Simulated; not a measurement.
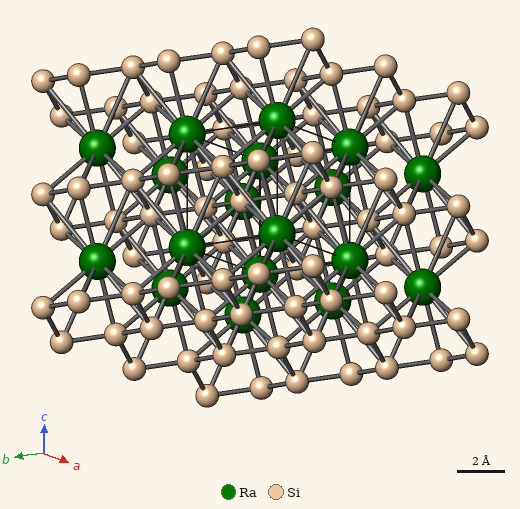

Starting structure of solid RaSi2 (built on the BaSi2-type type) (coarse preliminary run). The picture is a ball-and-stick view of the cell of the calculation, repeated 2 × 2 × 1 with one cell outlined, seen from a free direction.

Case: volume 26.009 Å^3/atom.

Level of theory: DFT PBEsol, scalar-relativistic, plane waves, PAW.

The input:
```yaml
crystal:
  lattice:
    - [4.0912585137, 0.0, 0.0]
    - [-2.0456292568, 3.5431338063, 0.0]
    - [0.0, 0.0, 5.3827823969]
  atoms:
    - { symbol: Ra, position: [0.0, 0.0, 0.0] }
    - { symbol: Si, position: [0.3333333333, 0.6666666667, 0.4466103889] }
    - { symbol: Si, position: [0.6666666667, 0.3333333333, 0.5533896111] }
basis:
  ecutwfc: 600
  ecutrho_ratio: 5
kpoints:
  mp_grid: { grid: [6, 6, 4] }
hamiltonian:
  xc: pbesol
scf:
  occupations: { method: gaussian, width: 0.05 }
output:
  forces: true
  stress: true
  eigenvalues: true
relax:
  f_tol: 0.01
  max_steps: 40
  cell: { stress_tol: 0.1, fix: [volume] }
```

> What does the optimiser find from here?

The energy falls by 0.4 meV per atom in 3 accepted moves (5 points after the start). Largest force component: 0.036 eV/Å at the start, 0.0063 eV/Å at the end. The pressure goes from −0.19 to −0.22 GPa. The line search rejected the trial step at point 2 of the run. At 1 point the geometry stayed and the basis and grid were re-selected for the new cell (energy shift of less than 0.05 meV per atom at most each time). The largest moves relative to the cell, 0.015 Å, are those of Si2 and Si3. Si2 goes along −c. Ra stays in place. The drawn cell changes at constant volume: a = b 4.091 → 4.076 Å (−0.4 %), c 5.383 → 5.422 Å (+0.7 %). Near-neighbour distances that change, for instance: Ra1–Si2 3.802 → 3.825 Å, Ra1–Si2 (another image) 3.370 → 3.366 Å. The space group stays P-3m1 (No. 164).

Step by step:

```
step  E − E(0), meV/atom  largest force component, eV/Å  pressure, GPa                      note
   0                0.00                         0.0359          -0.19                          
   1               -0.25                         0.0322          -0.23                          
   2                1.28                         0.1332          -0.14                  rejected
   3               -0.43                         0.0113          -0.23                          
   4               -0.44                         0.0063          -0.22                          
   5               -0.44                         0.0063          -0.22  same geometry, new basis
```

The structure at the end:

```xyz
3
Lattice="4.0765 0.0000 0.0000 -2.0382 3.5303 0.0000 0.0000 0.0000 5.4219" Properties=species:S:1:pos:R:3 pbc="T T T"
Ra    0.0000    0.0000    0.0000
Si    0.0000    2.3536    2.4066
Si    2.0382    1.1768    3.0153
```

Timing: a run of the PBEsol fixed-volume relaxation behind this (3 atoms in its input) took 5.8 s (wall time) on 4 threads of Arm Neoverse V1, with a peak memory of 0.65 GiB. The command was `dft run input.yaml --threads 4 --pin off --max-ram 4096MiB --backend cpu --events-out ev --progress --plain --runs-dir out`. The host was shared, and the program was a development build.
